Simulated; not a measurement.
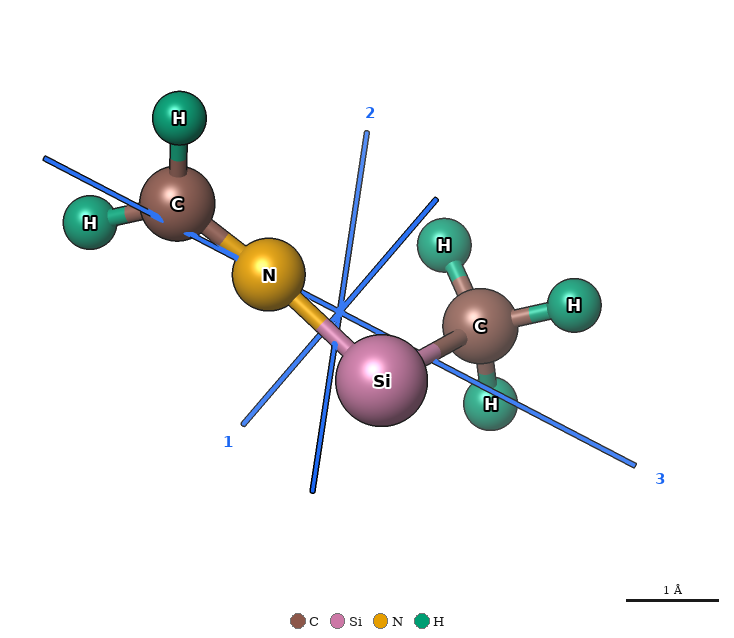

The three principal axes of inertia are drawn and numbered. Distant atoms are faded towards the background colour. The geometry was computed by an optimisation with PBE-D4/def2-SVP. No frequency run is at hand to confirm it as a minimum. Masses are those of the most abundant isotopes; constants are for the rigid equilibrium geometry.

Q: Which line is the a axis (least moment of inertia), which b and which c?

A: a is line 3, b is line 2, c is line 1; the moments are 34.4, 142, 169 u Å².

Q: Classify the rotor and give the rotational constants (GHz).

A: An asymmetric top (Cs): A = 14.7, B = 3.57, C = 2.99 GHz. Ray's parameter κ is −0.90, close to the prolate limit.

Timing: the run behind this (9 atoms in its input) took 44 s of wall time on 2 threads of Intel Xeon Platinum 8259CL. The host was shared, so the time is rough. The program was a development build.
